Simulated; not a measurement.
**FH4NOSi: molecular dynamics**

The plan is to follow the molecule's vibrations and see whether its bonds hold. The start is relaxed first. Runs: 40 steps of 4 fs under a Langevin thermostat at 400 K; 47 steps of 0.25 fs under a Langevin thermostat at 1500 K. SMILES of the start: N[Si@H](O)F.

Method: RKS r2SCAN/STO-3G.

### 1 The structure to begin with

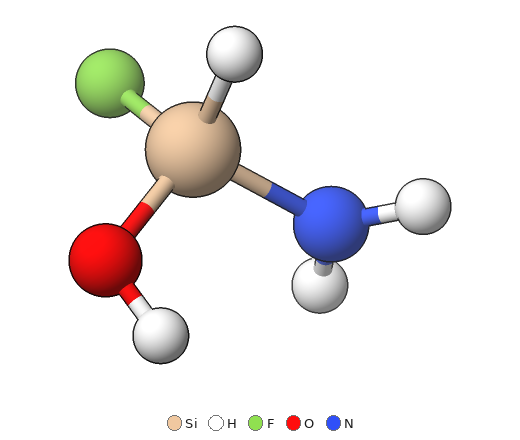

The starting structure, seen from a chosen angle (silicon light orange, hydrogen white, fluorine green, oxygen red, nitrogen blue).

Structure file:

```xyz
8

Si    0.0000    0.0000    0.0000
H     0.0000    0.0000    1.4600
F     1.4994    0.0000   -0.5295
O    -0.7913    1.3709   -0.5594
H    -1.7491    1.1401   -0.7818
N    -0.8572   -1.4851   -0.6061
H    -1.3922   -2.1014    0.0704
H    -0.8219   -1.7344   -1.6357
```

### 2 Relaxing the start

input.yaml

```yaml
crystal:
  periodic: [false, false, false]
  atoms:
    - { symbol: Si, position_ang: [0.0, 0.0, 0.0] }
    - { symbol: H, position_ang: [0.0, 0.0, 1.46] }
    - { symbol: F, position_ang: [1.4994, 0.0, -0.5295] }
    - { symbol: O, position_ang: [-0.7913, 1.3709, -0.5594] }
    - { symbol: H, position_ang: [-1.7491, 1.1401, -0.7818] }
    - { symbol: "N", position_ang: [-0.8572, -1.4851, -0.6061] }
    - { symbol: H, position_ang: [-1.3922, -2.1014, 0.0704] }
    - { symbol: H, position_ang: [-0.8219, -1.7344, -1.6357] }
basis:
  gaussian: { orbitals: STO-3G }
hamiltonian:
  xc: r2scan
relax:
  f_tol: 0.02
  max_steps: 40
```

The run is started by

```
$ dft run input.yaml --threads 1 --pin off --max-ram 2048MiB --backend cpu --events-out ev --progress --plain --runs-dir out
```

The log of the run (excerpt; [...] marks lines left out):

```text
Warning: RAYON_NUM_THREADS=1 ignored (pool sized by the plan → 1); use --threads N
[...]
Functional definition: r2SCAN
[...]
394 factors; integrals over basis functions are off by at most 1.2e-5 eV
[...]
mean field -14015.21156189 eV, -515.0495250480 hartree, gradient 6.8e-6 eV, S^2 0.000000; 0 other end points of the search recorded, 0 dependent functions left out
[...]
reference -14015.21156707 eV, -515.0495252381 hartree; 21, 21 occupied and 7, 7 virtual orbitals, 394 factors
relax step   1: F+E_penalty+E_count = -14015.21156189 eV  Δ(F+E_penalty+E_count) = +0.000e0 eV  max|allowed force component| = 2.891e0 eV/Å  Δτ_max = 0.0000 Å  (20 SCF iters, accepted)
[...]
relax step   4: F+E_penalty+E_count = -14015.60761553 eV  Δ(F+E_penalty+E_count) = -1.486e-2 eV  max|allowed force component| = 3.363e-1 eV/Å  Δτ_max = 0.0443 Å  (24 SCF iters, accepted)
[...]
relax step   7: F+E_penalty+E_count = -14015.65961080 eV  Δ(F+E_penalty+E_count) = -2.935e-2 eV  max|allowed force component| = 3.205e-1 eV/Å  Δτ_max = 0.0985 Å  (24 SCF iters, accepted)
[...]
relax step  10: F+E_penalty+E_count = -14015.66837131 eV  Δ(F+E_penalty+E_count) = -5.161e-4 eV  max|allowed force component| = 7.987e-2 eV/Å  Δτ_max = 0.0113 Å  (25 SCF iters, accepted)
[...]
relax step  11: F+E_penalty+E_count = -14015.66864072 eV  Δ(F+E_penalty+E_count) = -2.694e-4 eV  max|allowed force component| = 4.966e-2 eV/Å  Δτ_max = 0.0153 Å  (23 SCF iters, accepted)
[...]
relax step  12: F+E_penalty+E_count = -14015.66890127 eV  Δ(F+E_penalty+E_count) = -2.605e-4 eV  max|allowed force component| = 1.948e-2 eV/Å  Δτ_max = 0.0054 Å  (19 SCF iters, accepted)
394 factors; integrals over basis functions are off by at most 1.5e-5 eV
[...]
mean field -14015.66890127 eV, -515.0663319599 hartree, gradient 2.4e-5 eV, S^2 0.000000; 1 other end points of the search recorded, 0 dependent functions left out
[...]
reference -14015.66890625 eV, -515.0663321431 hartree; 21, 21 occupied and 7, 7 virtual orbitals, 394 factors
Total energy: -14015.66890625 eV, -515.0663321431 hartree
Atom 0 at    -0.089702    -0.028072     0.012227 Å, force    -0.000678    -0.013708    -0.012083 eV/Å
Atom 1 at    -0.083924    -0.084066     1.468253 Å, force    -0.002953    -0.001348     0.006121 eV/Å
Atom 2 at     1.453103    -0.070361    -0.526283 Å, force     0.009245    -0.004041     0.003711 eV/Å
Atom 3 at    -0.722464     1.419623    -0.630195 Å, force    -0.006097     0.012348    -0.008103 eV/Å
Atom 4 at    -1.680768     1.155602    -0.856370 Å, force    -0.004311     0.001082     0.004456 eV/Å
Atom 5 at    -1.124592    -1.347660    -0.545824 Å, force     0.004303    -0.001830     0.019476 eV/Å
Atom 6 at    -0.976015    -2.216618     0.020695 Å, force    -0.000271     0.006810    -0.003736 eV/Å
Atom 7 at    -0.887938    -1.638348    -1.524603 Å, force     0.000763     0.000686    -0.009843 eV/Å
Dipole moment:    -0.033898    -0.343153     0.007015 e Å
```

Run time: 33 s. Hardware: 1 thread of Arm Neoverse V1, shared host; peak memory 0.15 GiB.

Relaxation path:

```
step  energy from step 1 (eV)  largest force component (eV/Å)
   1                   0.0000                          2.8915
   2                  -0.2981                          1.7627
   3                  -0.3812                          0.5941
   4                  -0.3961                          0.3363
   5                  -0.4187                          0.3591
  6x                  -0.3661                          2.5822
   7                  -0.4480                          0.3205
   8                  -0.4511                          0.5805
   9                  -0.4563                          0.1072
  10                  -0.4568                          0.0799
  11                  -0.4571                          0.0497
  12                  -0.4573                          0.0195
```

Step 1 is the start. 1 step was tried and not accepted (6; marked x where the table lists them).

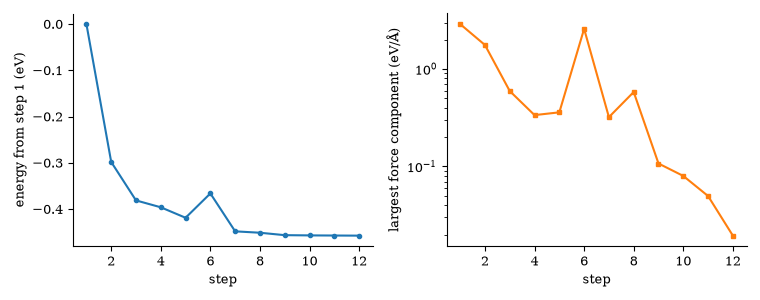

Energy and largest force along the relaxation.

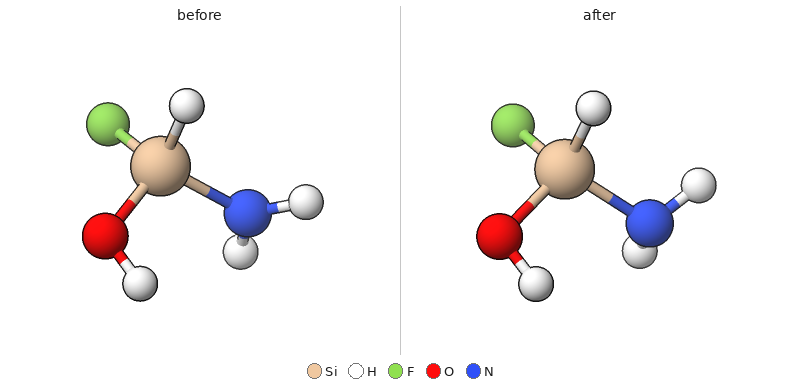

Before and after, at one scale.

After: Bond lengths: Si1–H2 1.457 Å, Si1–F3 1.635 Å, Si1–O4 1.706 Å, O4–H5 1.019 Å, Si1–N6 1.767 Å, N6–H7 1.048 Å, N6–H8 1.048 Å. Angles: H2–Si1–F3 108.9°, H2–Si1–O4 114.2°, H2–Si1–N6 106.8°, F3–Si1–O4 104.4°, F3–Si1–N6 115.4°, O4–Si1–N6 107.3°, Si1–O4–H5 102.3°, Si1–N6–H7 111.4°, Si1–N6–H8 111.7°, H7–N6–H8 104.1°.

### 3 Run 1

40 steps of 4 fs under a Langevin thermostat at 400 K, from the relaxed start.

input.yaml

```yaml
crystal:
  periodic: [false, false, false]
  atoms:
    - { symbol: Si, position_ang: [-0.089702, -0.028072, 0.012227] }
    - { symbol: H, position_ang: [-0.083924, -0.084066, 1.468253] }
    - { symbol: F, position_ang: [1.453103, -0.070361, -0.526283] }
    - { symbol: O, position_ang: [-0.722464, 1.419623, -0.630195] }
    - { symbol: H, position_ang: [-1.680768, 1.155602, -0.85637] }
    - { symbol: "N", position_ang: [-1.124592, -1.34766, -0.545824] }
    - { symbol: H, position_ang: [-0.976015, -2.216618, 0.020695] }
    - { symbol: H, position_ang: [-0.887938, -1.638348, -1.524603] }
basis:
  gaussian: { orbitals: STO-3G }
hamiltonian:
  xc: r2scan
md:
  timestep: 4.0
  n_steps: 40
  ensemble: nvt_langevin
  temperature: 400.0
  initial_velocities: maxwell_boltzmann
  seed: 286930
  friction: 0.001
```

The run is started by

```
$ dft run input.yaml --threads 1 --pin off --max-ram 2048MiB --backend cpu --events-out ev --progress --plain --runs-dir out
```

The log of the run (excerpt; [...] marks lines left out):

```text
Warning: RAYON_NUM_THREADS=1 ignored (pool sized by the plan → 1); use --threads N
[...]
[... 1 set-up line as earlier in the session ...]
[...]
394 factors; integrals over basis functions are off by at most 1.4e-5 eV
[...]
mean field -14015.66891656 eV, -515.0663325219 hartree, gradient 1.3e-5 eV, S^2 0.000000; 0 other end points of the search recorded, 0 dependent functions left out
[...]
reference -14015.66892149 eV, -515.0663327032 hartree; 21, 21 occupied and 7, 7 virtual orbitals, 394 factors
md step     0: t =     0.00 fs  T =   350.0 K  F+E_penalty+E_count = -14015.66891656 eV  E_kin = 0.361928 eV  (22 SCF iters)
[...]
md step    10: t =    40.00 fs  T = 884377.3 K  F+E_penalty+E_count = -13987.09151316 eV  E_kin = 914.516856 eV  (316 SCF iters)
[...]
md step    20: t =    80.00 fs  T = 924722.1 K  F+E_penalty+E_count = -13982.53423767 eV  E_kin = 956.236594 eV  (380 SCF iters)
[...]
md step    40: t =   160.00 fs  T = 788785.1 K  F+E_penalty+E_count = -13983.07655406 eV  E_kin = 815.666935 eV  (1078 SCF iters)
Total energy: -13983.07656923 eV, -513.8685858493 hartree
Atom 0 at     0.469181     3.522100    -3.212854 Å, force    -1.704684     0.823455     1.070822 eV/Å
Atom 1 at    -2.231746   -57.356146   102.859110 Å, force    -0.000000     0.000002    -0.000000 eV/Å
Atom 2 at    -1.203588     3.170089    -2.970785 Å, force     2.033276     0.191109    -0.459157 eV/Å
Atom 3 at    31.499854     8.387850    -2.358250 Å, force    -0.000005    -0.000003    -0.000009 eV/Å
Atom 4 at  -535.425274  -148.080069    43.827147 Å, force     0.000000     0.000000    -0.000000 eV/Å
Atom 5 at     1.272089     4.796569    -2.557746 Å, force    -0.328586    -1.014562    -0.611659 eV/Å
Atom 6 at     3.710636  -101.345162    88.062118 Å, force    -0.000000     0.000000     0.000002 eV/Å
Atom 7 at    10.861793   -45.761015   -48.271791 Å, force    -0.000000    -0.000000     0.000002 eV/Å
Dipole moment:     2.470623     1.875050    -1.424760 e Å
```

Wall time 23 min (1 thread of Arm Neoverse V1, shared host); peak memory 0.1 GiB.

### 4 Frames and traces

The trajectory, every 3 steps (energies from step 0):

```
time (fs)   T (K)  potential energy change (meV/atom)
      0.0     350                                 0.0
     12.0  254922                              2990.8
     24.0  915520                              3436.9
     36.0  891889                              3567.2
     48.0  868789                              3493.7
     60.0  847891                              3571.0
     72.0  827219                              3495.9
     84.0  916799                              4251.9
     96.0  897279                              4216.7
    108.0  875531                              4119.8
    120.0  853594                              4185.1
    132.0  831092                              4261.7
    144.0  811748                              4160.3
    156.0  793538                              4156.7
    160.0  788785                              4074.0
```

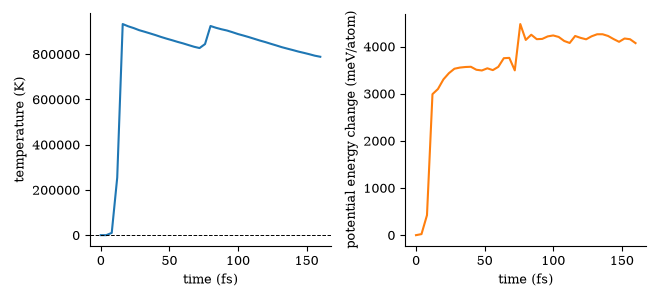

Time series of the run, each on its own scale. The dashed line is the set temperature.

Bonds that form or break, judged by distance (formed within 1.15 times the sum of covalent radii and held on average over 12 fs, broken when stretched by half; pairs already stretched at the start don't count as bonds):

```
time (fs)    bond   event
     12.0   N6–H7  breaks
     16.0   O4–H5  breaks
     16.0   N6–H8  breaks
     24.0  Si1–O4  breaks
     80.0  Si1–H2  breaks
```

Reading of run 1. The run blows up, reaching 933331 K, so it describes no real motion.

### 5 Run 2

47 steps of 0.25 fs under a Langevin thermostat at 1500 K, from the relaxed start.

Changes to input.yaml since step 3:

```diff
@@ -16,8 +16,8 @@
 md:
-  timestep: 4.0
-  n_steps: 40
+  timestep: 0.25
+  n_steps: 47
   ensemble: nvt_langevin
-  temperature: 400.0
+  temperature: 1500.0
   initial_velocities: maxwell_boltzmann
-  seed: 286930
-  friction: 0.001
+  seed: 373470
+  friction: 0.5
```

The run is started by

```
$ dft run input.yaml --threads 1 --pin off --max-ram 2048MiB --backend cpu --events-out ev --progress --plain --runs-dir out
```

The log of the run (excerpt; [...] marks lines left out):

```text
Warning: RAYON_NUM_THREADS=1 ignored (pool sized by the plan → 1); use --threads N
[...]
[... 1 set-up line as earlier in the session ...]
[...]
394 factors; integrals over basis functions are off by at most 1.4e-5 eV
[...]
mean field -14015.66891656 eV, -515.0663325219 hartree, gradient 1.3e-5 eV, S^2 0.000000; 0 other end points of the search recorded, 0 dependent functions left out
[...]
reference -14015.66892149 eV, -515.0663327032 hartree; 21, 21 occupied and 7, 7 virtual orbitals, 394 factors
md step     0: t =     0.00 fs  T =  1312.5 K  F+E_penalty+E_count = -14015.66891656 eV  E_kin = 1.357230 eV  (22 SCF iters)
[...]
md step    12: t =     3.00 fs  T =  1942.6 K  F+E_penalty+E_count = -14015.45864828 eV  E_kin = 2.008802 eV  (24 SCF iters)
[...]
md step    24: t =     6.00 fs  T =  1027.9 K  F+E_penalty+E_count = -14015.19273060 eV  E_kin = 1.062945 eV  (25 SCF iters)
[...]
md step    47: t =    11.75 fs  T =  1270.0 K  F+E_penalty+E_count = -14015.17519686 eV  E_kin = 1.313260 eV  (22 SCF iters)
Total energy: -14015.17520195 eV, -515.0481888448 hartree
Atom 0 at    -0.063195    -0.043794    -0.019178 Å, force    -0.173222     1.429472     2.004329 eV/Å
Atom 1 at    -0.112659     0.228735     1.494436 Å, force     0.194520    -0.753352    -1.625524 eV/Å
Atom 2 at     1.466023    -0.091284    -0.564954 Å, force     0.407970    -0.267265    -0.003982 eV/Å
Atom 3 at    -0.734312     1.337210    -0.695140 Å, force    -0.438350     1.210778    -0.586527 eV/Å
Atom 4 at    -1.385656     1.091438    -1.450063 Å, force     0.583127    -0.381135     0.580653 eV/Å
Atom 5 at    -1.058228    -1.294277    -0.583108 Å, force    -0.032429    -1.323987    -4.064552 eV/Å
Atom 6 at    -1.300188    -2.175958    -0.162707 Å, force    -0.220646    -1.157639     1.726034 eV/Å
Atom 7 at    -0.833379    -1.634978    -1.604216 Å, force    -0.320970     1.243128     1.969568 eV/Å
Dipole moment:    -0.047326    -0.478856    -0.097198 e Å
```

Wall time 1.7 min (1 thread of Arm Neoverse V1, shared host); peak memory 0.1 GiB.

### 6 What the atoms did

One step in 3; energies are changes from step 0:

```
time (fs)  T (K)  potential energy change (meV/atom)
      0.0   1312                                 0.0
      0.8   1625                                 2.7
      1.5   1296                                10.0
      2.2   1903                                17.7
      3.0   1943                                26.3
      3.8   1454                                30.1
      4.5   1736                                29.3
      5.2   2055                                39.2
      6.0   1028                                59.5
      6.8   1653                                73.2
      7.5   1656                                75.0
      8.2   1508                                67.1
      9.0   1700                                45.7
      9.8   1547                                33.0
     10.5   1619                                33.3
     11.2   1365                                47.1
     11.8   1270                                61.7
```

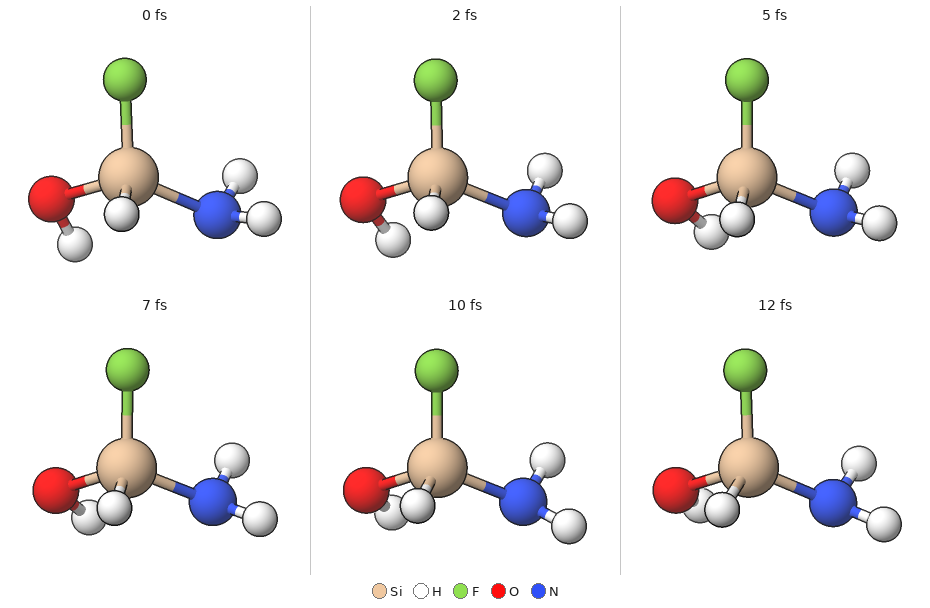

The system at six times, viewed from a free direction. Sticks join atoms within a bonding distance in each frame.

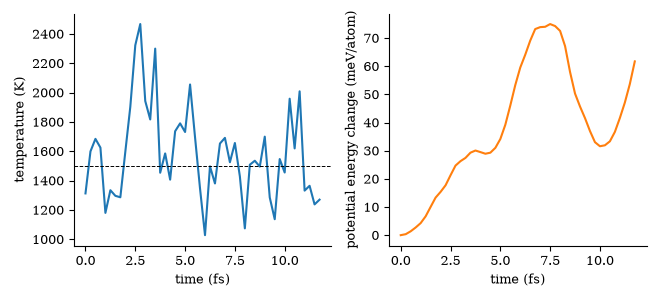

Traces against time; each panel has its own scale. The dashed line is the set temperature.

### 7 Frames from the trajectory

Extended XYZ, with forces in eV/Å:

```xyz
8
time_fs=1.5 T=1296 dE=0.0803
Si   -0.091   -0.017    0.016    0.259   -0.318   -0.530
H    -0.050   -0.081    1.433   -0.087    0.000    0.996
F     1.446   -0.079   -0.516    0.247    0.034   -0.132
O    -0.730    1.402   -0.627   -1.352    0.295   -0.577
H    -1.677    1.087   -0.938    1.079    0.392    0.345
N    -1.105   -1.332   -0.558   -0.120    0.745   -0.069
H    -0.984   -2.161    0.055    0.063   -0.615   -0.245
H    -0.819   -1.583   -1.534   -0.088   -0.532    0.212
8
time_fs=3.0 T=1943 dE=0.2103
Si   -0.097   -0.017    0.007    0.929   -0.641    1.254
H    -0.101   -0.068    1.472    0.039    0.046   -0.216
F     1.442   -0.099   -0.524    0.242    0.058   -0.017
O    -0.742    1.376   -0.633   -2.594    0.254   -1.442
H    -1.646    0.961   -1.038    1.813    1.160    0.761
N    -1.083   -1.327   -0.571   -0.338   -0.055    0.618
H    -0.994   -2.152    0.089   -0.005    0.086   -1.172
H    -0.776   -1.562   -1.543   -0.086   -0.908    0.215
8
time_fs=4.5 T=1736 dE=0.2344
Si   -0.098   -0.013   -0.005    1.156   -0.802    1.805
H    -0.176   -0.021    1.460    0.298   -0.042   -0.231
F     1.440   -0.116   -0.537    0.220    0.064    0.096
O    -0.760    1.354   -0.643   -2.496    0.623   -1.829
H    -1.599    0.885   -1.110    1.412    1.335    0.725
N    -1.087   -1.304   -0.578   -0.479   -0.156   -0.067
H    -1.034   -2.150    0.032    0.018   -0.251   -0.515
H    -0.789   -1.541   -1.549   -0.129   -0.772    0.017
8
time_fs=6.0 T=1028 dE=0.4762
Si   -0.104   -0.011   -0.011    1.374   -1.179    0.964
H    -0.191    0.017    1.412    0.325   -0.050    0.788
F     1.437   -0.129   -0.561   -0.055    0.059    0.230
O    -0.754    1.342   -0.649   -3.671    1.048   -3.059
H    -1.589    0.906   -1.243    2.642    1.518    1.850
N    -1.083   -1.289   -0.590   -1.025    0.745    1.203
H    -1.123   -2.135   -0.016    0.011   -0.859    0.228
H    -0.765   -1.519   -1.508    0.400   -1.283   -2.203
8
time_fs=7.2 T=1525 dE=0.5920
Si   -0.099   -0.009   -0.011    1.437   -1.360   -1.802
H    -0.193    0.063    1.329    0.173    0.028    3.352
F     1.450   -0.129   -0.552   -0.266    0.072    0.276
O    -0.753    1.335   -0.664   -3.391    1.466   -3.069
H    -1.571    0.952   -1.296    2.590    1.079    1.938
N    -1.069   -1.290   -0.588   -0.433    1.132   -0.691
H    -1.194   -2.127   -0.052   -0.129   -1.648    1.043
H    -0.758   -1.546   -1.523    0.018   -0.769   -1.046
8
time_fs=8.8 T=1495 dE=0.4022
Si   -0.087   -0.017   -0.013    0.399   -0.629   -2.643
H    -0.147    0.117    1.321    0.062    0.030    3.482
F     1.452   -0.119   -0.546    0.154   -0.032    0.065
O    -0.752    1.336   -0.687   -0.845    1.747   -0.982
H    -1.510    1.028   -1.304    0.586   -0.102    0.394
N    -1.063   -1.294   -0.603    0.032    1.127   -1.308
H    -1.275   -2.110   -0.076   -0.393   -1.869    1.520
H    -0.764   -1.614   -1.533    0.005   -0.271   -0.527
8
time_fs=10.2 T=1958 dE=0.2553
Si   -0.073   -0.028   -0.019   -0.177    0.338    0.755
H    -0.114    0.172    1.430    0.139   -0.396   -0.153
F     1.457   -0.107   -0.557    0.377   -0.153   -0.029
O    -0.744    1.335   -0.694   -0.087    1.711   -0.273
H    -1.454    1.067   -1.360    0.083   -0.466    0.013
N    -1.061   -1.291   -0.605    0.260    0.294   -2.264
H    -1.327   -2.122   -0.120   -0.394   -1.567    1.539
H    -0.778   -1.619   -1.563   -0.201    0.238    0.412
8
time_fs=11.8 T=1270 dE=0.4937
Si   -0.063   -0.044   -0.019   -0.173    1.429    2.004
H    -0.113    0.229    1.494    0.195   -0.753   -1.625
F     1.466   -0.091   -0.565    0.408   -0.267   -0.004
O    -0.734    1.337   -0.695   -0.438    1.211   -0.587
H    -1.386    1.091   -1.450    0.583   -0.381    0.581
N    -1.058   -1.294   -0.583   -0.032   -1.324   -4.065
H    -1.300   -2.176   -0.163   -0.221   -1.158    1.726
H    -0.833   -1.635   -1.604   -0.321    1.243    1.970
```

On run 2: Against a set 1500 K the second half averages 1474 K with a spread of 239 K. A friction of 0.5 per fs wipes out velocities within 2 fs: the temperature is held, but the motion is overdamped and says nothing of rates. No bond forms or breaks.

### 8 Outcome

```
                               quantity                                      value
                relaxation of the start                   10 moves, 0.457 eV lower
                          run 1: length                           40 steps of 4 fs
run 1: temperature, first and last step                           350 and 788785 K
        run 1: temperature, second half     mean 854389 K, from 788785 to 924722 K
   run 1: potential energy, second half  +4179 meV/atom from this run's first step
          run 1: bonds formed or broken                                          5
                          run 2: length                        47 steps of 0.25 fs
run 2: temperature, first and last step                            1312 and 1270 K
        run 2: temperature, second half           mean 1474 K, from 1028 to 2009 K
   run 2: potential energy, second half    +54 meV/atom from this run's first step
          run 2: bonds formed or broken                                          0
```

**Reading.** Mean temperatures of the second halves: none that means anything (unstable run), 1474 K. Bonds changed in run 1 (an artefact of the unstable or too long step). Averages from a run of 12 fs with 8 atoms are rough. The nuclei move classically, without zero-point motion, which matters most for hydrogen. In so small a basis the energies are only a sketch.
